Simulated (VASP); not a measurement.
**Band edges against the vacuum: GaN(110)**

Where do the bulk band edges lie against the vacuum outside GaN(110)? The cell is generated by rule, not measured, and may not be a known phase.

Program: VASP 6.6.1. Level of theory: PBE; plane waves and PAW (Ga, N), in the first sound run; inputs show where later runs differ. Results are calculated unless marked as measured.

### 1. The starting structure

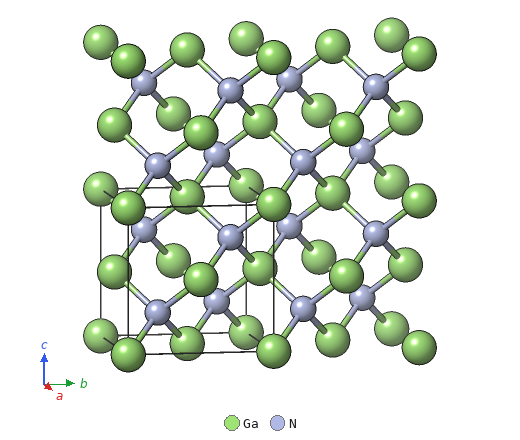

The cell as given, slightly off an axis (gallium green, nitrogen light blue). 1×2×2 cells are drawn. This picture shows the conventional cell, with its axes. Bonds to atoms that aren't drawn are left out. Some periodic images of atoms are drawn too.

Coordinates:

```xyz
2
Lattice="0.0000 2.2600 2.2600 2.2600 0.0000 2.2600 2.2600 2.2600 0.0000" Properties=species:S:1:pos:R:3 pbc="T T T"
Ga    0.0000    0.0000    0.0000
N     1.1300    1.1300    1.1300
```

### 2. Relaxing the bulk crystal

First cell and atoms are relaxed at a raised cutoff, so that later runs start from this functional's own cell.

The input, INCAR:

```
SYSTEM = GaN
PREC = Accurate
ENCUT = 520
EDIFF = 1E-06
NELM = 120
ISMEAR = 0
SIGMA = 0.03
LREAL = .FALSE.
ALGO = Normal
GGA = PE
NBANDS = 10
LORBIT = 11
LWAVE = .FALSE.
LCHARG = .FALSE.
KPAR = 4
IBRION = 2
NSW = 40
ISIF = 3
EDIFFG = -0.02
POTIM = 0.4
```

The input, POSCAR:

```
GaN
1.0
    0.0000000000      2.2600000000      2.2600000000
    2.2600000000      0.0000000000      2.2600000000
    2.2600000000      2.2600000000      0.0000000000
Ga N
1 1
Direct
    0.0000000000      0.0000000000      0.0000000000
    0.2500000000      0.2500000000      0.2500000000
```

The input, KPOINTS:

```
Automatic mesh
0
Gamma
7 7 7
0 0 0
```

PAW data sets: Ga and N (PBE family, release 64).

Started as:

```console
> mpirun -np 4 vasp_std
```

Output:

```text
[banner, memory and clock lines left out]
running    4 mpi-ranks, on    1 nodes
 distrk:  each k-point on    1 cores,    4 groups
 distr:  one band on    1 cores,    1 groups

 POSCAR found type information on POSCAR GaN
 POSCAR found :  2 types and       2 ions
 LDA part: xc-table for (Slater+PW92), standard interpolation
 POSCAR, INCAR and KPOINTS ok, starting setup
 FFT: planning ... GRIDC
 FFT: planning ... GRID_SOFT
 FFT: planning ... GRID
 WAVECAR not read
 entering main loop
       N       E                     dE             d eps       ncg     rms          rms(c)
DAV:   1     0.159407384319E+02    0.15941E+02   -0.44806E+03   400   0.743E+02
DAV:   2    -0.131700846088E+02   -0.29111E+02   -0.27988E+02   530   0.139E+02
DAV:   3    -0.142018430100E+02   -0.10318E+01   -0.10303E+01   464   0.267E+01
DAV:   4    -0.142046752937E+02   -0.28323E-02   -0.28322E-02   438   0.156E+00
DAV:   5    -0.142046822805E+02   -0.69868E-05   -0.69867E-05   462   0.767E-02    0.925E+00
DAV:   6    -0.121915707869E+02    0.20131E+01   -0.12174E+01   418   0.176E+01    0.365E+00
DAV:   7    -0.121521916866E+02    0.39379E-01   -0.13909E-01   414   0.319E+00    0.217E+00
DAV:   8    -0.121243694895E+02    0.27822E-01   -0.25204E-02   432   0.156E+00    0.296E-01
DAV:   9    -0.121238896757E+02    0.47981E-03   -0.31043E-03   460   0.306E-01    0.136E-01
DAV:  10    -0.121240553621E+02   -0.16569E-03   -0.24337E-04   428   0.115E-01    0.162E-02
DAV:  11    -0.121240590487E+02   -0.36866E-05   -0.31442E-06   464   0.144E-02    0.986E-03
DAV:  12    -0.121240589421E+02    0.10658E-06   -0.13199E-06   376   0.679E-03
   1 F= -.12124059E+02 E0= -.12124059E+02  d E =-.121241E+02
 curvature:   0.00 expect dE= 0.000E+00 dE for cont linesearch  0.000E+00
 trial: gam= 0.00000 g(F)=  0.119E-47 g(S)=  0.100E+00 ort = 0.000E+00 (trialstep = 0.100E+01)
 search vector abs. value=  0.100E+00
 bond charge predicted
       N       E                     dE             d eps       ncg     rms          rms(c)
DAV:   1    -0.122760647079E+02   -0.15201E+00   -0.31550E+00   416   0.129E+01    0.260E+00
DAV:   2    -0.121461519979E+02    0.12991E+00   -0.88179E-01   412   0.493E+00    0.636E-01
DAV:   3    -0.121425717241E+02    0.35803E-02   -0.15808E-02   406   0.106E+00    0.349E-01
DAV:   4    -0.121404124959E+02    0.21592E-02   -0.22366E-03   440   0.274E-01    0.771E-02
DAV:   5    -0.121403167114E+02    0.95785E-04   -0.28685E-04   434   0.986E-02    0.496E-02
DAV:   6    -0.121403181897E+02   -0.14783E-05   -0.11800E-05   446   0.277E-02    0.509E-03
DAV:   7    -0.121403179746E+02    0.21508E-06   -0.15265E-06   242   0.702E-03
   2 F= -.12140318E+02 E0= -.12140318E+02  d E =-.162590E-01
 trial-energy change:   -0.016259  1 .order   -0.019056   -0.100155    0.062042
 step:   0.5925(harm=  0.6175)  dis= 0.00000  next Energy=   -12.153148 (dE=-0.291E-01)
 bond charge predicted
       N       E                     dE             d eps       ncg     rms          rms(c)
DAV:   1    -0.121750838605E+02   -0.34766E-01   -0.53136E-01   418   0.544E+00    0.105E+00
DAV:   2    -0.121537616449E+02    0.21322E-01   -0.13388E-01   416   0.195E+00    0.264E-01
DAV:   3    -0.121532382879E+02    0.52336E-03   -0.24725E-03   412   0.436E-01    0.141E-01
DAV:   4    -0.121529064499E+02    0.33184E-03   -0.34569E-04   442   0.108E-01    0.336E-02
DAV:   5    -0.121528922066E+02    0.14243E-04   -0.44294E-05   452   0.402E-02    0.214E-02
DAV:   6    -0.121528929147E+02   -0.70810E-06   -0.16143E-06   422   0.105E-02
   3 F= -.12152893E+02 E0= -.12152893E+02  d E =-.288340E-01
 curvature:  -0.31 expect dE=-0.139E-06 dE for cont linesearch -0.139E-06
 trial: gam=-0.00212 g(F)=  0.215E-47 g(S)=  0.452E-06 ort = 0.213E-03 (trialstep = 0.919E+00)
 search vector abs. value=  0.102E-09
 reached required accuracy - stopping structural energy minimisation
```

The job ended after 5 s (4 MPI ranks of AMD EPYC 7R43, shared host; peak memory 0.45 GiB).

Lines that name or quote the potential files are left out of all logs, and their timing lines are given in words.

OUTCAR, selected parts (step 2):

```text
ion  position               nearest neighbor table
   1  0.000  0.000  0.000-   2 1.96   2 1.96   2 1.96   2 1.96
   2  0.250  0.250  0.250-   1 1.96   1 1.96   1 1.96   1 1.96

  LATTYP: Found a face centered cubic cell.
 ALAT       =     4.5200000000

 Subroutine GETGRP returns: Found 24 space group operations
 (whereof 24 operations were pure point group operations)

The static configuration has the point symmetry T_d .

 Found     20 irreducible k-points:

   k-points           NKPTS =     20   k-points in BZ     NKDIM =     20   number of bands    NBANDS=     10

   dimension x,y,z NGX =    24 NGY =   24 NGZ =   24
   dimension x,y,z NGXF=    48 NGYF=   48 NGZF=   48

   ENCUT  =  520.0 eV  38.22 Ry    6.18 a.u.   5.94  5.94  5.94*2*pi/ulx,y,z

   NELECT =       8.0000    total number of electrons

 k-points in reciprocal lattice and weights: Automatic mesh
   0.00000000  0.00000000  0.00000000       0.003
   0.14285714  0.00000000  0.00000000       0.023
   0.28571429  0.00000000  0.00000000       0.023
   0.42857143  0.00000000  0.00000000       0.023
   0.14285714  0.14285714  0.00000000       0.017
   0.28571429  0.14285714  0.00000000       0.070
   0.42857143  0.14285714  0.00000000       0.070
  -0.42857143  0.14285714  0.00000000       0.070
  -0.28571429  0.14285714  0.00000000       0.070
[...]
-0.42857143  0.42857143  0.14285714       0.070
  -0.28571429  0.42857143  0.14285714       0.070

 average (electrostatic) potential at core
       1 -13.3783       2 -64.7301

 E-fermi :   2.6558

 k-point     1 :       0.0000    0.0000    0.0000
  band No.  band energies     occupation
      1     -12.9193      2.00000
      2       2.5057      2.00000
      3       2.5057      2.00000
      4       2.5057      2.00000
      5       3.9609      0.00000
      6      12.5800      0.00000
      7      12.5800      0.00000
      8      12.5800      0.00000
      9      19.4820      0.00000
    ...

 k-point     2 :       0.1429    0.0000    0.0000
  band No.  band energies     occupation
      1     -12.6292      2.00000
      2       0.6334      2.00000
      3       2.3154      2.00000
      4       2.3154      2.00000
      5       5.3538      0.00000
      6      11.7235      0.00000
      7      12.8523      0.00000
      8      12.8523      0.00000
      9      19.0518      0.00000
    ...

 k-point     3 :       0.2857    0.0000    0.0000
  band No.  band energies     occupation
      1     -11.8437      2.00000
      2      -1.9220      2.00000
      3       1.9316      2.00000
      4       1.9316      2.00000
      5       6.5250      0.00000
      6      10.9664      0.00000
      7      12.9934      0.00000
      8      12.9934      0.00000
      9      17.9012      0.00000
    ...

  Total        0.0027938      0.0027938      0.0027938      0.0000000     -0.0000000     -0.0000000
  in kB        0.1853997      0.1853997      0.1853997      0.0000000     -0.0000000     -0.0000000
  external PRESSURE =       0.1853997 kB  Pullay stress =       0.0000000 kB

  energy-cutoff  :      520.00
  volume of cell :       24.14
      direct lattice vectors                 reciprocal lattice vectors
    -0.000000000  2.293987693  2.293987693    -0.217961065  0.217961065  0.217961065
     2.293987693 -0.000000000  2.293987693     0.217961065 -0.217961065  0.217961065
     2.293987693  2.293987693 -0.000000000     0.217961065  0.217961065 -0.217961065

 POSITION                                       TOTAL-FORCE (eV/Angst)
 -----------------------------------------------------------------------------------
      0.00000      0.00000      0.00000        -0.000000      0.000000      0.000000
      1.14699      1.14699      1.14699         0.000000     -0.000000     -0.000000
 -----------------------------------------------------------------------------------
    total drift:                                0.000000      0.000000      0.000000

  FREE ENERGIE OF THE ION-ELECTRON SYSTEM (eV)
  ---------------------------------------------------
  free  energy   TOTEN  =       -12.1528929147 eV

  energy  without entropy=      -12.1528929147  energy(sigma->0) =      -12.15289291

 reached required accuracy - stopping structural energy minimisation

 total charge
# of ion       s       p       d       tot
------------------------------------------
    1        1.001   1.341   0.351   2.692
    2        1.230   2.472   0.000   3.703
--------------------------------------------------
tot          2.231   3.813   0.351   6.395

[... 3 further parts left out ...]
```

The data set Ga keeps the semicore shell frozen, which is cheaper and a little less accurate. The run keeps the 24 symmetry operations of its start, so it cannot find a distortion of lower symmetry.

The steps of the relaxation:

```
step  energy less that of the first step (eV)  largest force (eV/Å)  pressure (GPa)  volume (Å³)
   1                                   0.0000                0.0000            9.13        23.09
   2                                  -0.0163                0.0000           -5.25        24.89
   3                                  -0.0288                0.0000            0.02        24.14
```

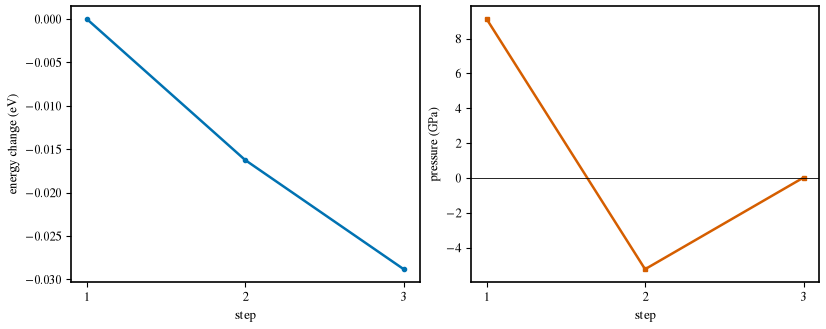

Energy and pressure along the relaxation.

```csv
"conventional cell, symmetrised",before,after,change
a (Å),4.520,4.588,+1.5 %
b (Å),4.520,4.588,+1.5 %
c (Å),4.520,4.588,+1.5 %
volume (Å³/atom),11.54,12.07,+4.6 %
```

Final coordinates:

```cif
data_structure
_symmetry_space_group_name_H-M 'P 1'
_symmetry_Int_Tables_number 1
_cell_length_a 3.2442
_cell_length_b 3.2442
_cell_length_c 3.2442
_cell_angle_alpha 60.000
_cell_angle_beta 60.000
_cell_angle_gamma 60.000
_cell_volume 24.14
loop_
_atom_site_label
_atom_site_type_symbol
_atom_site_fract_x
_atom_site_fract_y
_atom_site_fract_z
_atom_site_occupancy
Ga1 Ga 0.00000 0.00000 0.00000 1
N2 N 0.25000 0.25000 0.25000 1
```

This step gave:

```yaml
electronic_cycles: 25
electrons: 8
free_energy_toten: -12.15 eV
fermi_energy: 2.656 eV
```

The run ended after 3 ionic steps, 0.029 eV below its first step, once forces and stress met EDIFFG = -0.02.

### 3. Band edges of the bulk

A static bulk run at the slab's cutoff gives the band edges and the core potentials that tie them to the slab.

The input, INCAR:

```
SYSTEM = GaN
PREC = Normal
ENCUT = 440
EDIFF = 1E-06
NELM = 120
ISMEAR = 0
SIGMA = 0.03
LREAL = .FALSE.
ALGO = Normal
GGA = PE
NBANDS = 10
LORBIT = 11
LWAVE = .FALSE.
LCHARG = .FALSE.
KPAR = 4
```

The input, POSCAR:

```
GaN
1.0
    0.0000000000      2.2939876932      2.2939876932
    2.2939876932      0.0000000000      2.2939876932
    2.2939876932      2.2939876932      0.0000000000
Ga N
1 1
Direct
    0.0000000000      0.0000000000      0.0000000000
    0.2500000000      0.2500000000      0.2500000000
```

The input, KPOINTS:

```
Automatic mesh
0
Gamma
16 16 16
0 0 0
```

Started as:

```console
> mpirun -np 4 vasp_std
```

Output:

```text
[... set-up lines as in an earlier step ...]
 entering main loop
       N       E                     dE             d eps       ncg     rms          rms(c)
DAV:   1     0.135630379529E+02    0.13563E+02   -0.40977E+03  2900   0.654E+02
DAV:   2    -0.133580773553E+02   -0.26921E+02   -0.26057E+02  3650   0.127E+02
DAV:   3    -0.141447662378E+02   -0.78669E+00   -0.78582E+00  3376   0.227E+01
DAV:   4    -0.141469672564E+02   -0.22010E-02   -0.22009E-02  3258   0.138E+00
DAV:   5    -0.141469733463E+02   -0.60899E-05   -0.60899E-05  3352   0.680E-02    0.886E+00
DAV:   6    -0.122204715802E+02    0.19265E+01   -0.12438E+01  3030   0.169E+01    0.354E+00
DAV:   7    -0.121841232505E+02    0.36348E-01   -0.15249E-01  3100   0.318E+00    0.211E+00
DAV:   8    -0.121591969086E+02    0.24926E-01   -0.28794E-02  3156   0.164E+00    0.328E-01
DAV:   9    -0.121585965743E+02    0.60033E-03   -0.37250E-03  3358   0.318E-01    0.144E-01
DAV:  10    -0.121587830047E+02   -0.18643E-03   -0.27171E-04  3098   0.120E-01    0.167E-02
DAV:  11    -0.121587870074E+02   -0.40028E-05   -0.34131E-06  3384   0.138E-02    0.124E-02
DAV:  12    -0.121587869657E+02    0.41706E-07   -0.21250E-06  3158   0.822E-03
   1 F= -.12158787E+02 E0= -.12158787E+02  d E =-.137812E-16
```

Wall time 5 s (4 MPI ranks); peak memory 0.45 GiB; 17 s of CPU time.

OUTCAR, selected parts (step 3):

```text
  LATTYP: Found a face centered cubic cell.
 ALAT       =     4.5879753864

The static configuration has the point symmetry T_d .

 Found    145 irreducible k-points:

   k-points           NKPTS =    145   k-points in BZ     NKDIM =    145   number of bands    NBANDS=     10

   dimension x,y,z NGX =    18 NGY =   18 NGZ =   18
   dimension x,y,z NGXF=    36 NGYF=   36 NGZF=   36

   ENCUT  =  440.0 eV  32.34 Ry    5.69 a.u.   5.55  5.55  5.55*2*pi/ulx,y,z

   NELECT =       8.0000    total number of electrons

 E-fermi :   2.6599

 k-point     1 :       0.0000    0.0000    0.0000
  band No.  band energies     occupation
      1     -12.9222      2.00000
      2       2.5024      2.00000
      3       2.5025      2.00000
      4       2.5025      2.00000
      5       3.9591      0.00000
      6      12.5802      0.00000
      7      12.5802      0.00000
      8      12.5802      0.00000
      9      19.4810      0.00000
    ...

 k-point     2 :       0.0625    0.0000    0.0000
  band No.  band energies     occupation
      1     -12.8658      2.00000
      2       1.9511      2.00000
      3       2.4629      2.00000
      4       2.4629      2.00000
      5       4.4186      0.00000
      6      12.3605      0.00000
      7      12.6444      0.00000
      8      12.6444      0.00000
      9      19.7154      0.00000
    ...

  Total       -0.1305326     -0.1305326     -0.1305326      0.0000000     -0.0000000     -0.0000000
  in kB       -8.6621648     -8.6621648     -8.6621648      0.0000000     -0.0000000     -0.0000000
  external PRESSURE =      -8.6621648 kB  Pullay stress =       0.0000000 kB

  energy-cutoff  :      440.00
  volume of cell :       24.14
      direct lattice vectors                 reciprocal lattice vectors
     0.000000000  2.293987693  2.293987693    -0.217961065  0.217961065  0.217961065
     2.293987693  0.000000000  2.293987693     0.217961065 -0.217961065  0.217961065
     2.293987693  2.293987693  0.000000000     0.217961065  0.217961065 -0.217961065

 POSITION                                       TOTAL-FORCE (eV/Angst)
 -----------------------------------------------------------------------------------
      0.00000      0.00000      0.00000        -0.000000     -0.000000     -0.000000
      1.14699      1.14699      1.14699         0.000000      0.000000      0.000000
 -----------------------------------------------------------------------------------
    total drift:                                0.000001      0.000001      0.000001

  FREE ENERGIE OF THE ION-ELECTRON SYSTEM (eV)
  ---------------------------------------------------
  free  energy   TOTEN  =       -12.1587869657 eV

  energy  without entropy=      -12.1587869657  energy(sigma->0) =      -12.15878697

 total charge
# of ion       s       p       d       tot
------------------------------------------
    1        1.002   1.341   0.350   2.693
    2        1.237   2.454   0.000   3.691
--------------------------------------------------
tot          2.239   3.795   0.350   6.384

[... 1 part as in an earlier step ...]

[... 7 further parts left out ...]
```

The gap is read on the k-mesh alone, so it is an upper bound where the band edges lie off the mesh.

Numbers from this step:

```
electronic cycles              : 12
free energy (TOTEN)            : -12.16 eV
Fermi energy                   : 2.660 eV
metallic                       : no
gap on the k-mesh              : 1.457 eV
least direct gap on the k-mesh : 1.457 eV
```

(Part 1 of 3 ends here.)

[Lines on the potential files, build, host, timing and source positions are cut from VASP's logs without a mark.]

[Logs are printed without paths, hosts, clocks, repeated set-up lines and the standing remarks that a program may print on its own settings, such as how far it seeks lower states.]

[Hosts, paths, dates, database ids (printed as entryN), source tags and the programs' standing remarks are cut or masked in the printed files.]

[Runs that stopped without an error message from VASP are left out.]

[In band tables of VASP the shares of atoms and orbitals are scaled to a sum of 1 inside the atoms' spheres.]
